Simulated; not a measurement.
Given this structure, the end point of a relaxation with the program, DFT, PAW plane waves, pbe; the starting structure was generated, so it need not be a known form of this composition, written in its standard cell:

```
V Lu Ge
1.0
     3.94343    0.00000    0.00000
    -1.97171    3.41511    0.00000
     0.00000    0.00000    7.04262
V Lu Ge
2 1 2
Direct
  0.33333 0.66667 0.60998
  0.66667 0.33333 0.39002
  0.00000 0.00000 0.00000
  0.33333 0.66667 0.24679
  0.66667 0.33333 0.75321
```

Predict the [101] zone-axis pattern (100 kV, kinematic, B = 0.5 Å²).

The spots form a centred rectangular net whose two shortest vectors correspond to d = 3.42 Å and 3.07 Å, 63.3° apart. They are 0 1 0 (weak) and 1 0 -1. The pattern has symmetry 2. Reflections such as 2 -1 -2, 0 2 0 are allowed by the space group alone, but for these atoms absent or too weak to see.

Strongest reflections with d > 0.96 Å, one of each family (|F|² from tabulated Gaussian fits of the electron scattering factors, times a small damping for the curvature of the Ewald sphere):

```tsv
hkl	d (Å)	I (strongest = 100)
1 0 -1	3.073	100
2 -2 -2	1.536	50
0 3 0	1.138	42
1 -1 -1	3.073	31
2 1 -2	1.212	29
3 -2 -3	1.131	27
```

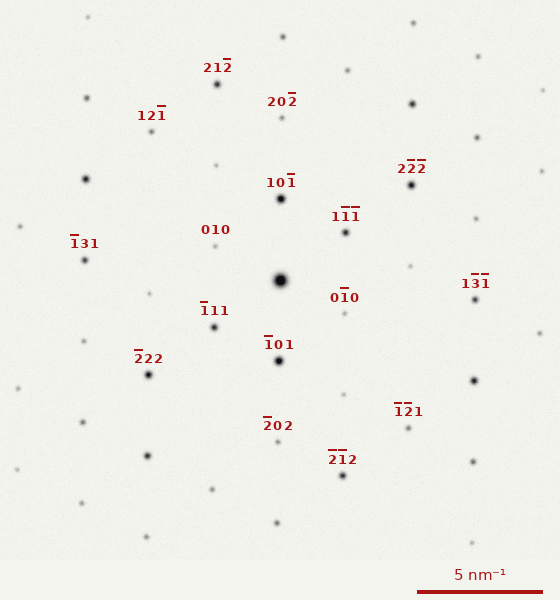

Calculated pattern, seen from the source side with [101] pointing towards the source.

Timing: the run behind this (5 atoms in its input) took 98 s of wall time on 2 threads of Arm Neoverse V2, with a peak memory of 0.53 GiB. Command: `dft run input.yaml --threads 2 --pin off --max-ram 3584MiB --backend cpu --events-out ev --progress --plain --runs-dir out`. The host was shared, and the program was a development build.
